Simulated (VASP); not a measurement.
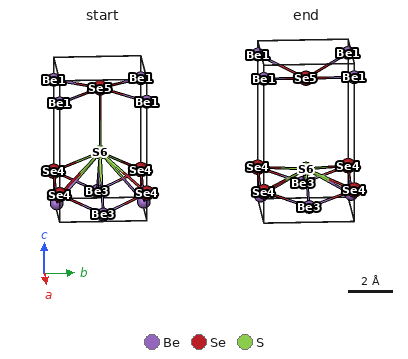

The structure of solid Be3Se2S (a generated structure, set up in P4mm) before (left) and after (right) a relaxation, at one scale.

The picture is a ball-and-stick view of the cell of the calculation, seen from a free direction.

The run lets cell and atoms move.

These are results of Kohn-Sham DFT of a periodic cell, PBE, VASP PAW PBE potentials, recommended in VASP, not measurements.

Input
```
ALGO = Fast
EDIFF = 1E-4
EDIFFG = -0.08
ENCUT = 520
GGA = PE
IBRION = 2
ISIF = 3
ISMEAR = 0
LASPH = True
LCHARG = False
LREAL = False
LWAVE = False
NELM = 60
NSW = 24
PREC = Normal
SIGMA = 0.15
```

Run as
```bash
cat potpaw_PBE.64/Be/POTCAR potpaw_PBE.64/Se/POTCAR potpaw_PBE.64/S/POTCAR > POTCAR
mpirun -np 1 vasp_std > vasp.out
```

**What changed between the two?**

The relaxation stopped without meeting its thresholds, so the last structure isn't shown to be converged. The largest move relative to the cell is that of the S atom, 1.09 Å along −c. By element the largest moves are S 1.09 Å, Be 0.54 Å, Se 0.20 Å. The volume changes by +20.1 %, with a = b 3.997 → 4.146 Å (+3.7 %), c 6.717 → 7.501 Å (+11.7 %). Among the contacts that change: S–Se 3.060 → 4.304 Å, Be–S 3.117 → 2.411 Å, Be–Se 2.365 → 2.856 Å, Be–Se 2.378 → 2.146 Å. Among the angles between lasting bonds that change: Be–Se–Be 128.0° → 139.3°, Se–Be–Se 128.0° → 139.3°, Be–Se–Be 64.0° → 69.7°. The space group stays P4mm (No. 99). After 23 geometry steps the energy has fallen by 194 meV per atom. Largest force component: 1.8 eV/Å at the start, 0.11 eV/Å at the end. The pressure goes from 1.28 to 0.08 GPa. The volume changes by over a tenth within one run on a fixed set of plane waves, so the end point should be relaxed again from the new cell. It ran on 1 thread of Intel(R) Xeon(R) Platinum 8488C (Sapphire Rapids) (shared host).

Time and hardware: the PBE cell relaxation behind this (6 atoms in its input) lasted 1.9 min of wall time on one MPI rank of Intel Xeon Platinum 8488C (Sapphire Rapids). The machine was shared with other jobs, which can slow a run.
